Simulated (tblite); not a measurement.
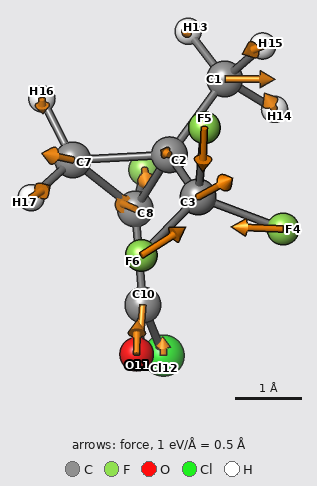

Starting geometry of C$_{6}$H$_{5}$ClF$_{4}$O with the computed forces as orange arrows. A ball-and-stick model, seen from a free direction.

Level of theory: GFN2-xTB geometry optimisation, gas phase in tblite. 

### Is this structure relaxed? If not, where do the atoms go?

It isn't relaxed: the largest force vector, on a C atom, is 2.02 eV/Å. The final displacements have little in common with the starting forces (cosine between the two patterns 0.20). The atom that moves furthest after the best rigid fit is an H atom (0.81 Å). By element the largest moves are H 0.81 Å, F 0.74 Å, O 0.50 Å, Cl 0.44 Å, C 0.21 Å. Some distances before and after: C–F 1.416 → 1.341 Å, C–F 1.401 → 1.359 Å, C–F 1.380 → 1.343 Å, C–H 1.114 → 1.080 Å. Among the angles between lasting bonds that change: C–C–C 110.3° → 117.5°, O–C–Cl 115.8° → 122.0°, F–C–F 113.0° → 107.2°. Groups turn about C–C by about 40°, C–C by about 25°. The energy falls by 12.8 kcal/mol in 84 geometry steps.
